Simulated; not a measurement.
# AlF2H2N: molecular dynamics

The plan is to follow the molecule's vibrations and see whether its bonds hold. The start is relaxed first. Runs: 166 steps of 0.5 fs under a Nosé-Hoover thermostat at 1000 K; 166 steps of 0.25 fs under a Langevin thermostat at 300 K; 166 steps of 0.5 fs at constant energy, with velocities drawn for 2000 K.

All numbers below are computed with an electronic-structure code (RHF/STO-3G).

**1. The structure to begin with**

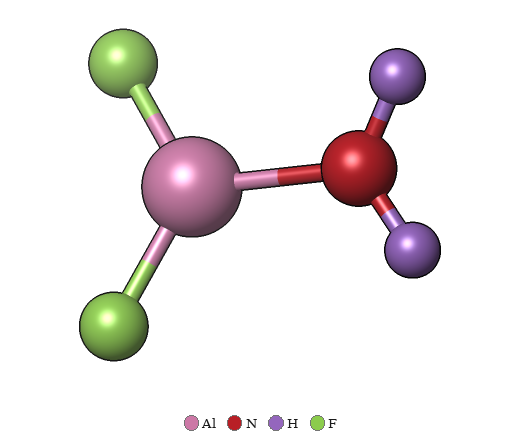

The starting structure, seen from a chosen angle (aluminium pink, nitrogen red, hydrogen purple, fluorine green).

Structure file:

```xyz
6

Al    0.0000    0.0000    0.0000
N     0.0000    0.0000    1.9200
H    -0.8770   -0.2713    2.4500
H     0.8770    0.2713    2.4500
F     1.4635    0.0000   -0.8450
F    -1.4635    0.0000   -0.8450
```

**2. Relaxing the start**

input.yaml reads:

```yaml
crystal:
  periodic: [false, false, false]
  atoms:
    - { symbol: Al, position_ang: [0.0, 0.0, 0.0] }
    - { symbol: "N", position_ang: [0.0, 0.0, 1.92] }
    - { symbol: H, position_ang: [-0.877, -0.2713, 2.45] }
    - { symbol: H, position_ang: [0.877, 0.2713, 2.45] }
    - { symbol: F, position_ang: [1.4635, 0.0, -0.845] }
    - { symbol: F, position_ang: [-1.4635, 0.0, -0.845] }
basis:
  gaussian: { orbitals: STO-3G }
hamiltonian:
  xc: hf
relax:
  f_tol: 0.02
  max_steps: 40
output:
  orbitals: {}
```

Command:

```sh
> dft run input.yaml --threads 1 --pin off --max-ram 2048MiB --backend cpu --events-out ev --progress --plain --runs-dir out
```

The log of the run, cut to the lines that bear on the results:

```text
Warning: RAYON_NUM_THREADS=1 ignored (pool sized by the plan → 1); use --threads N
[...]
Functional definition: HF
[...]
360 factors; integrals over basis functions are off by at most 1.1e-5 eV
[...]
mean field -13335.46976791 eV, -490.0694748647 hartree, gradient 3.6e-5 eV, S^2 0.000000; 0 other end points of the search recorded, 0 dependent functions left out
[...]
reference -13335.46976791 eV, -490.0694748647 hartree; 20, 20 occupied and 6, 6 virtual orbitals, 360 factors
relax step   1: F+E_penalty+E_count = -13335.46976791 eV  Δ(F+E_penalty+E_count) = +0.000e0 eV  max|allowed force component| = 4.470e0 eV/Å  Δτ_max = 0.0000 Å  (29 SCF iters, accepted)
[...]
relax step   5: F+E_penalty+E_count = -13336.62332936 eV  Δ(F+E_penalty+E_count) = -6.115e-4 eV  max|allowed force component| = 1.220e-1 eV/Å  Δτ_max = 0.0450 Å  (24 SCF iters, accepted)
[...]
relax step   6: F+E_penalty+E_count = -13336.62371087 eV  Δ(F+E_penalty+E_count) = -3.815e-4 eV  max|allowed force component| = 9.261e-3 eV/Å  Δτ_max = 0.0130 Å  (25 SCF iters, accepted)
360 factors; integrals over basis functions are off by at most 1.5e-5 eV
[...]
mean field -13336.62371087 eV, -490.1118814864 hartree, gradient 5.9e-6 eV, S^2 0.000000; 1 other end points of the search recorded, 0 dependent functions left out
[...]
reference -13336.62371087 eV, -490.1118814864 hartree; 20, 20 occupied and 6, 6 virtual orbitals, 360 factors
Total energy: -13336.62371087 eV, -490.1118814864 hartree
Atom 0 at    -0.000000     0.000000     0.077779 Å, force     0.000000     0.000000     0.001072 eV/Å
Atom 1 at    -0.000000    -0.000000     1.783118 Å, force     0.000000    -0.000000    -0.009261 eV/Å
Atom 2 at    -0.823863    -0.064874     2.371065 Å, force    -0.005063    -0.001533     0.003011 eV/Å
Atom 3 at     0.823863     0.064874     2.371065 Å, force     0.005063     0.001533     0.003011 eV/Å
Atom 4 at     1.377569     0.112333    -0.736513 Å, force     0.001777    -0.000534     0.001084 eV/Å
Atom 5 at    -1.377569    -0.112333    -0.736513 Å, force    -0.001777     0.000534     0.001084 eV/Å
Dipole moment:     0.000000     0.000000     0.263699 e Å
```

Wall time 3.3 s (1 thread of Arm Neoverse V1, shared host); peak memory 0.1 GiB.

The steps of the relaxation:

```tsv
step	energy from step 1 (eV)	largest force component (eV/Å)
1	0.0000	4.4702
2	-1.0535	1.3731
3	-1.1500	0.3528
4	-1.1529	0.0778
5	-1.1536	0.1220
6	-1.1539	0.0093
```

Step 1 is the start.

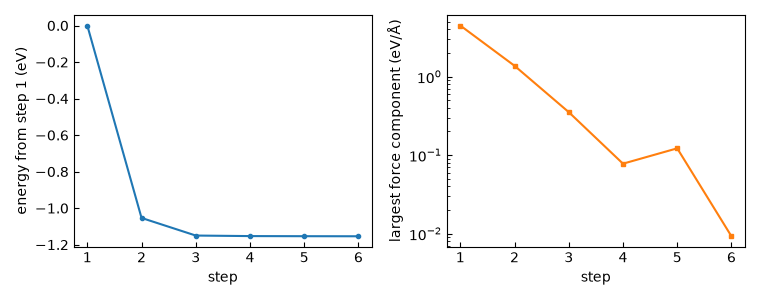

How energy and force went from step to step.

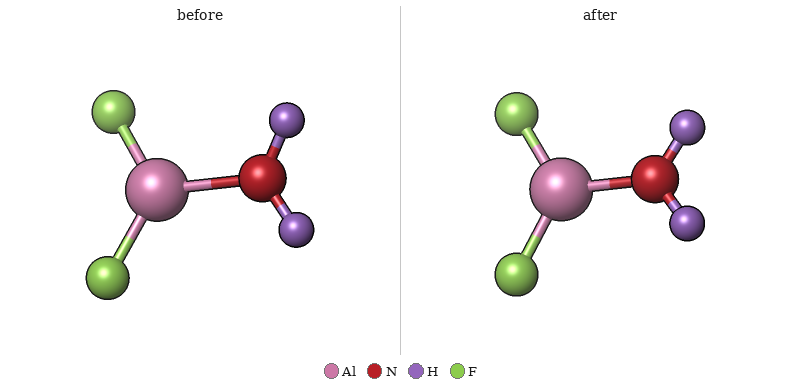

The structure before (left) and after (right), drawn at the same scale.

After: Bond lengths: Al1–N2 1.705 Å, N2–H3 1.014 Å, N2–H4 1.014 Å, Al1–F5 1.604 Å, Al1–F6 1.604 Å. Angles: Al1–N2–H3 125.4°, Al1–N2–H4 125.4°, H3–N2–H4 109.1°, N2–Al1–F5 120.5°, N2–Al1–F6 120.5°, F5–Al1–F6 119.0°.

**3. Run 1**

166 steps of 0.5 fs under a Nosé-Hoover thermostat at 1000 K, from the relaxed start.

input.yaml reads:

```yaml
crystal:
  periodic: [false, false, false]
  atoms:
    - { symbol: Al, position_ang: [0.0, 0.0, 0.077779] }
    - { symbol: "N", position_ang: [0.0, 0.0, 1.783118] }
    - { symbol: H, position_ang: [-0.823863, -0.064874, 2.371065] }
    - { symbol: H, position_ang: [0.823863, 0.064874, 2.371065] }
    - { symbol: F, position_ang: [1.377569, 0.112333, -0.736513] }
    - { symbol: F, position_ang: [-1.377569, -0.112333, -0.736513] }
basis:
  gaussian: { orbitals: STO-3G }
hamiltonian:
  xc: hf
md:
  timestep: 0.5
  n_steps: 166
  ensemble: nvt_nose_hoover
  temperature: 1000.0
  initial_velocities: maxwell_boltzmann
  seed: 669752
  nose_hoover: { tau: 300.0, chain_length: 3 }
```

Command:

```sh
> dft run input.yaml --threads 1 --pin off --max-ram 2048MiB --backend cpu --events-out ev --progress --plain --runs-dir out
```

The log of the run, cut to the lines that bear on the results:

```text
Warning: RAYON_NUM_THREADS=1 ignored (pool sized by the plan → 1); use --threads N
[...]
Functional definition: HF
[...]
363 factors; integrals over basis functions are off by at most 1.3e-5 eV
[...]
mean field -13336.62375313 eV, -490.1118830392 hartree, gradient 2.6e-5 eV, S^2 0.000000; 0 other end points of the search recorded, 0 dependent functions left out
[...]
reference -13336.62375313 eV, -490.1118830392 hartree; 20, 20 occupied and 6, 6 virtual orbitals, 363 factors
md step     0: t =     0.00 fs  T =  1000.0 K  F+E_penalty+E_count = -13336.62375313 eV  E_kin = 0.517040 eV  conserved = -13336.10671313 eV  (28 SCF iters)
[...]
md step    21: t =    10.50 fs  T =   450.5 K  F+E_penalty+E_count = -13336.33493966 eV  E_kin = 0.232941 eV  conserved = -13336.10210955 eV  (24 SCF iters)
[...]
md step    42: t =    21.00 fs  T =   202.8 K  F+E_penalty+E_count = -13336.20868697 eV  E_kin = 0.104869 eV  conserved = -13336.10422422 eV  (25 SCF iters)
[...]
md step    63: t =    31.50 fs  T =   591.9 K  F+E_penalty+E_count = -13336.40897219 eV  E_kin = 0.306054 eV  conserved = -13336.10398013 eV  (24 SCF iters)
[...]
md step    82: t =    41.00 fs  T =   835.8 K  F+E_penalty+E_count = -13336.53604355 eV  E_kin = 0.432127 eV  conserved = -13336.10614797 eV  (24 SCF iters)
md step    83: t =    41.50 fs  T =   765.1 K  F+E_penalty+E_count = -13336.49762924 eV  E_kin = 0.395592 eV  conserved = -13336.10436274 eV  (24 SCF iters)
```

**4. The log goes on: dynamics from the start**

Output, continued, cut to the lines that bear on the results:

```text
md step    84: t =    42.00 fs  T =   685.1 K  F+E_penalty+E_count = -13336.45417570 eV  E_kin = 0.354209 eV  conserved = -13336.10237876 eV  (24 SCF iters)
[...]
md step   104: t =    52.00 fs  T =   503.4 K  F+E_penalty+E_count = -13336.36172684 eV  E_kin = 0.260290 eV  conserved = -13336.10543823 eV  (24 SCF iters)
[...]
md step   124: t =    62.00 fs  T =   343.2 K  F+E_penalty+E_count = -13336.27416020 eV  E_kin = 0.177433 eV  conserved = -13336.10222917 eV  (24 SCF iters)
[...]
md step   144: t =    72.00 fs  T =   527.8 K  F+E_penalty+E_count = -13336.36992076 eV  E_kin = 0.272875 eV  conserved = -13336.10430989 eV  (24 SCF iters)
[...]
md step   164: t =    82.00 fs  T =   531.5 K  F+E_penalty+E_count = -13336.36843244 eV  E_kin = 0.274799 eV  conserved = -13336.10305858 eV  (24 SCF iters)
[...]
md step   165: t =    82.50 fs  T =   501.9 K  F+E_penalty+E_count = -13336.35159142 eV  E_kin = 0.259504 eV  conserved = -13336.10163510 eV  (24 SCF iters)
[...]
md step   166: t =    83.00 fs  T =   533.2 K  F+E_penalty+E_count = -13336.36792923 eV  E_kin = 0.275711 eV  conserved = -13336.10188886 eV  (45 SCF iters)
Total energy: -13336.36792923 eV, -490.1024816842 hartree
Atom 0 at    -0.050630     0.015676     0.107615 Å, force     3.046946     0.130242    -1.209090 eV/Å
Atom 1 at     0.051213     0.003095     1.795813 Å, force    -4.104588     1.074253     0.233334 eV/Å
Atom 2 at    -0.717955     0.173085     2.483479 Å, force     1.175034    -0.360229    -1.260379 eV/Å
Atom 3 at     0.844652    -0.252714     2.284611 Å, force     2.749120    -0.709111     1.610714 eV/Å
Atom 4 at     1.369335     0.111611    -0.741242 Å, force    -1.672972    -0.138321     1.044998 eV/Å
Atom 5 at    -1.341910    -0.131932    -0.784895 Å, force    -1.193540     0.003166    -0.419577 eV/Å
Dipole moment:    -0.103173     0.001471     0.333265 e Å
```

Run time: 45 s. Hardware: 1 thread of Arm Neoverse V1, shared host; peak memory 0.071 GiB.

**5. Frames and traces**

The trajectory, every 12 steps (energies from step 0):

```tsv
time (fs)	T (K)	potential energy change (meV/atom)	conserved energy change (meV/atom)
0.0	1000	0.0	0.00
6.0	479	45.7	0.84
12.0	592	35.3	0.19
18.0	247	65.8	0.79
24.0	388	53.1	0.22
30.0	466	46.9	0.71
36.0	544	39.8	0.25
42.0	685	28.3	0.72
48.0	693	27.2	0.21
54.0	329	59.2	0.74
60.0	558	39.1	0.23
66.0	425	51.3	0.70
72.0	528	42.3	0.40
78.0	359	57.4	0.70
83.0	533	42.6	0.80
```

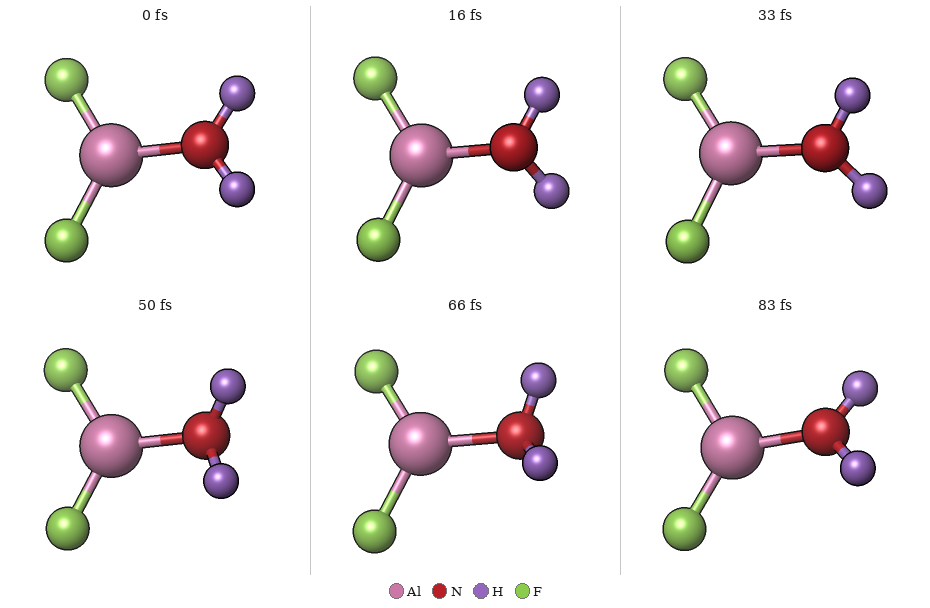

Six frames of the run, seen from a chosen angle. Sticks join atoms within a bonding distance in each frame.

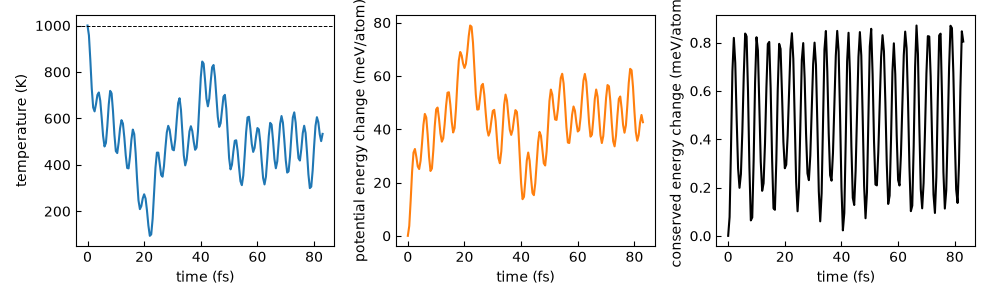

Time series of the run, each on its own scale. The dashed line is the set temperature.

**6. Frames from the trajectory**

Extended XYZ, with forces in eV/Å:

```xyz
6
time_fs=10.5 T=451 dE=0.2888
Al    0.031   -0.026    0.065   -2.436    0.112    0.402
N    -0.055    0.063    1.790   -3.241   -1.401   -0.538
H    -0.740   -0.556    2.332    1.855    1.571   -1.144
H     0.833    0.029    2.204    2.066   -0.270    1.921
F     1.377    0.116   -0.740    1.160    0.091   -0.629
F    -1.386   -0.097   -0.709    0.596   -0.104   -0.012
6
time_fs=21.0 T=203 dE=0.4151
Al    0.003   -0.044    0.062    2.810    0.975   -0.227
N    -0.080    0.095    1.804    1.988   -1.398    1.575
H    -0.547   -0.752    2.142   -1.066    0.037    0.244
H     0.814   -0.019    2.371   -1.064    0.917   -1.451
F     1.417    0.121   -0.765   -1.514   -0.274    0.771
F    -1.377   -0.088   -0.688   -1.153   -0.258   -0.911
6
time_fs=31.0 T=510 dE=0.2586
Al    0.038   -0.029    0.059   -1.751    0.258    0.842
N    -0.078    0.051    1.814    3.595    1.657   -1.313
H    -0.671   -0.583    2.286   -1.036   -1.135    1.292
H     0.811    0.217    2.377   -2.149   -0.669   -0.977
F     1.401    0.115   -0.762    0.198    0.012   -0.097
F    -1.404   -0.092   -0.704    1.144   -0.122    0.253
6
time_fs=41.5 T=765 dE=0.1261
Al    0.024   -0.002    0.080   -1.247   -0.142   -0.518
N    -0.038   -0.012    1.778   -2.468   -0.862   -0.053
H    -0.849   -0.196    2.408    1.141    0.316   -1.196
H     0.711    0.314    2.314    1.855    0.660    1.569
F     1.385    0.108   -0.758    0.118    0.055    0.068
F    -1.384   -0.102   -0.712    0.602   -0.027    0.129
6
time_fs=52.0 T=503 dE=0.2620
Al   -0.019    0.020    0.084    3.200   -0.002   -0.685
N     0.014   -0.071    1.781   -2.396    1.138    1.847
H    -0.887    0.287    2.185    0.866   -0.953   -0.368
H     0.688    0.379    2.388    0.967   -0.075   -0.156
F     1.372    0.104   -0.750   -0.751    0.013    0.373
F    -1.345   -0.116   -0.722   -1.886   -0.122   -1.010
6
time_fs=62.0 T=343 dE=0.3496
Al    0.016    0.037    0.072   -2.964   -0.806    1.539
N     0.005   -0.077    1.844    3.359    0.112   -1.466
H    -0.780    0.403    2.239   -0.674    0.772    1.304
H     0.927    0.239    2.310   -2.783   -0.534   -0.777
F     1.341    0.102   -0.734    2.083    0.190   -1.231
F    -1.375   -0.132   -0.766    0.979    0.266    0.630
6
time_fs=72.5 T=604 dE=0.2130
Al   -0.021    0.030    0.099    0.354   -0.143   -0.729
N     0.001   -0.047    1.837    1.992    0.240    0.109
H    -0.592    0.357    2.552   -0.951    0.079   -0.367
H     0.945    0.034    2.263   -0.662   -0.298   -0.570
F     1.382    0.108   -0.758   -1.317   -0.063    1.000
F    -1.371   -0.137   -0.788    0.583    0.186    0.558
6
time_fs=83.0 T=533 dE=0.2558
Al   -0.051    0.016    0.108    3.047    0.130   -1.209
N     0.051    0.003    1.796   -4.105    1.074    0.233
H    -0.718    0.173    2.483    1.175   -0.360   -1.260
H     0.845   -0.253    2.285    2.749   -0.709    1.611
F     1.369    0.112   -0.741   -1.673   -0.138    1.045
F    -1.342   -0.132   -0.785   -1.194    0.003   -0.420
```

On run 1: Against a set 1000 K the second half averages 517 K with a spread of 121 K; 43 meV/atom has gone into potential energy, and a thermostat that acts over some 300 fs has not made it up in 83 fs. The conserved energy strays from its start by at most 0.87 meV/atom, 2.0 % of the mean kinetic energy, which is good for a step of 0.5 fs. The bonding pattern survives the run.

**7. Run 2**

166 steps of 0.25 fs under a Langevin thermostat at 300 K, starting from the last frame of an earlier run, with new velocities.

input.yaml reads:

```yaml
crystal:
  periodic: [false, false, false]
  atoms:
    - { symbol: Al, position_ang: [-0.05063, 0.015676, 0.107615] }
    - { symbol: "N", position_ang: [0.051213, 0.003095, 1.795813] }
    - { symbol: H, position_ang: [-0.717955, 0.173085, 2.483479] }
    - { symbol: H, position_ang: [0.844652, -0.252714, 2.284611] }
    - { symbol: F, position_ang: [1.369335, 0.111611, -0.741242] }
    - { symbol: F, position_ang: [-1.34191, -0.131932, -0.784895] }
basis:
  gaussian: { orbitals: STO-3G }
hamiltonian:
  xc: hf
md:
  timestep: 0.25
  n_steps: 166
  ensemble: nvt_langevin
  temperature: 300.0
  initial_velocities: maxwell_boltzmann
  seed: 689227
  friction: 0.001
```

Command:

```sh
> dft run input.yaml --threads 1 --pin off --max-ram 2048MiB --backend cpu --events-out ev --progress --plain --runs-dir out
```

The log of the run, cut to the lines that bear on the results:

```text
Warning: RAYON_NUM_THREADS=1 ignored (pool sized by the plan → 1); use --threads N
[...]
Functional definition: HF
[...]
362 factors; integrals over basis functions are off by at most 1.4e-5 eV
[...]
mean field -13336.36792655 eV, -490.1024815860 hartree, gradient 3.4e-5 eV, S^2 0.000000; 0 other end points of the search recorded, 0 dependent functions left out
[...]
reference -13336.36792655 eV, -490.1024815860 hartree; 20, 20 occupied and 6, 6 virtual orbitals, 362 factors
md step     0: t =     0.00 fs  T =   250.0 K  F+E_penalty+E_count = -13336.36792655 eV  E_kin = 0.193890 eV  (27 SCF iters)
[...]
md step    20: t =     5.00 fs  T =   332.7 K  F+E_penalty+E_count = -13336.43743148 eV  E_kin = 0.258003 eV  (25 SCF iters)
[...]
md step    40: t =    10.00 fs  T =   271.7 K  F+E_penalty+E_count = -13336.39573278 eV  E_kin = 0.210758 eV  (25 SCF iters)
[...]
md step    60: t =    15.00 fs  T =   301.7 K  F+E_penalty+E_count = -13336.41687609 eV  E_kin = 0.234021 eV  (25 SCF iters)
[...]
md step    80: t =    20.00 fs  T =   351.2 K  F+E_penalty+E_count = -13336.45396978 eV  E_kin = 0.272339 eV  (25 SCF iters)
md step    81: t =    20.25 fs  T =   356.0 K  F+E_penalty+E_count = -13336.46033134 eV  E_kin = 0.276115 eV  (25 SCF iters)
md step    82: t =    20.50 fs  T =   370.8 K  F+E_penalty+E_count = -13336.47036117 eV  E_kin = 0.287611 eV  (25 SCF iters)
```

**8. The log goes on: dynamics from the last frame of an earlier run**

Output, continued, cut to the lines that bear on the results:

```text
md step    83: t =    20.75 fs  T =   386.2 K  F+E_penalty+E_count = -13336.48169118 eV  E_kin = 0.299525 eV  (25 SCF iters)
[...]
md step   104: t =    26.00 fs  T =   332.0 K  F+E_penalty+E_count = -13336.44232954 eV  E_kin = 0.257518 eV  (25 SCF iters)
[...]
md step   125: t =    31.25 fs  T =   298.5 K  F+E_penalty+E_count = -13336.39723349 eV  E_kin = 0.231487 eV  (25 SCF iters)
[...]
md step   146: t =    36.50 fs  T =   346.5 K  F+E_penalty+E_count = -13336.43531994 eV  E_kin = 0.268751 eV  (25 SCF iters)
[...]
md step   165: t =    41.25 fs  T =   309.8 K  F+E_penalty+E_count = -13336.42842918 eV  E_kin = 0.240278 eV  (25 SCF iters)
[...]
md step   166: t =    41.50 fs  T =   321.8 K  F+E_penalty+E_count = -13336.44058293 eV  E_kin = 0.249562 eV  (45 SCF iters)
Total energy: -13336.44058293 eV, -490.1051516585 hartree
Atom 0 at     0.062102     0.001472     0.065419 Å, force    -3.467052    -0.541459     3.098419 eV/Å
Atom 1 at    -0.022568     0.010042     1.820016 Å, force    -0.193221    -0.222910    -1.644245 eV/Å
Atom 2 at    -0.805200    -0.350405     2.366312 Å, force     0.165281     0.173146    -0.297650 eV/Å
Atom 3 at     0.692334     0.328914     2.451650 Å, force     0.471957     0.107822     0.305761 eV/Å
Atom 4 at     1.352383     0.225708    -0.754572 Å, force     2.368207     0.448199    -1.443471 eV/Å
Atom 5 at    -1.366340    -0.244529    -0.654002 Å, force     0.654826     0.035203    -0.018814 eV/Å
Dipole moment:     0.108181    -0.002710     0.170209 e Å
```

Wall time 46 s (1 thread of Arm Neoverse V1, shared host); peak memory 0.07 GiB.

**9. Frames and traces**

The trajectory, every 9 steps (energies from step 0):

```tsv
time (fs)	T (K)	potential energy change (meV/atom)
0.0	250	0.0
2.2	412	-22.3
4.5	309	-9.4
6.8	347	-14.1
9.0	237	0.6
11.2	164	8.5
13.5	244	-0.7
15.8	294	-7.6
18.0	473	-30.2
20.2	356	-15.4
22.5	340	-13.9
24.8	268	-4.6
27.0	236	0.9
29.2	356	-13.9
31.5	293	-4.2
33.8	467	-29.0
36.0	297	-5.4
38.2	295	-8.5
40.5	218	1.1
41.5	322	-12.1
```

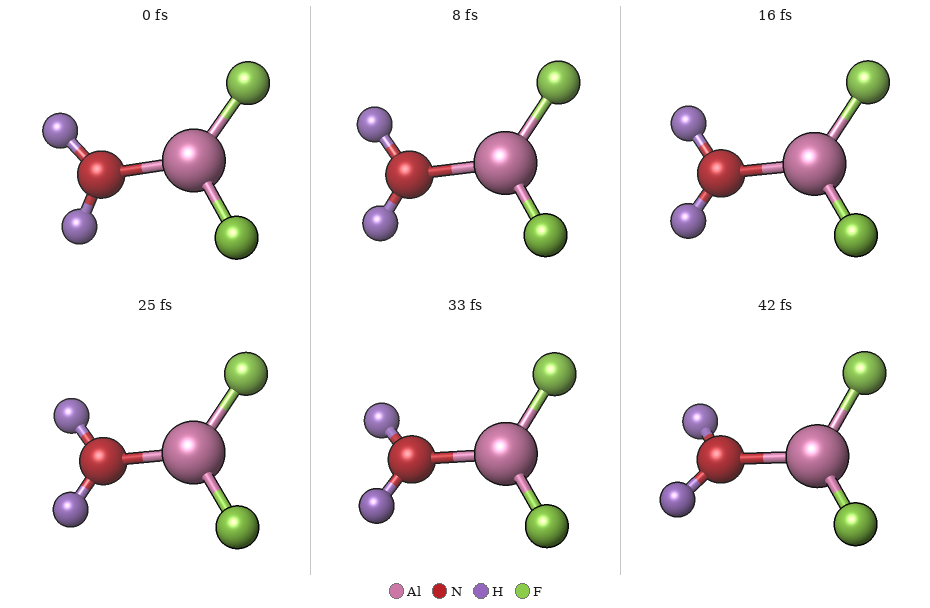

Six frames of the run, seen from a chosen angle. Sticks join atoms within a bonding distance in each frame.

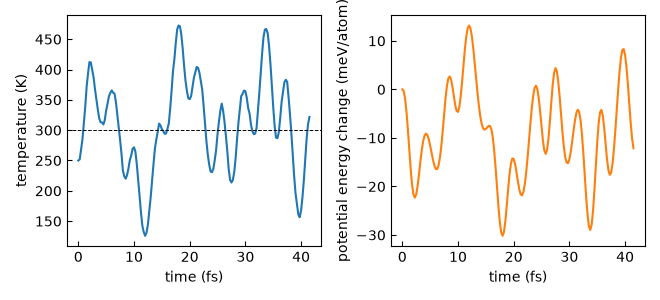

Time series of the run, each on its own scale. The dashed line is the set temperature.

(Part 1 of 2 ends here.)
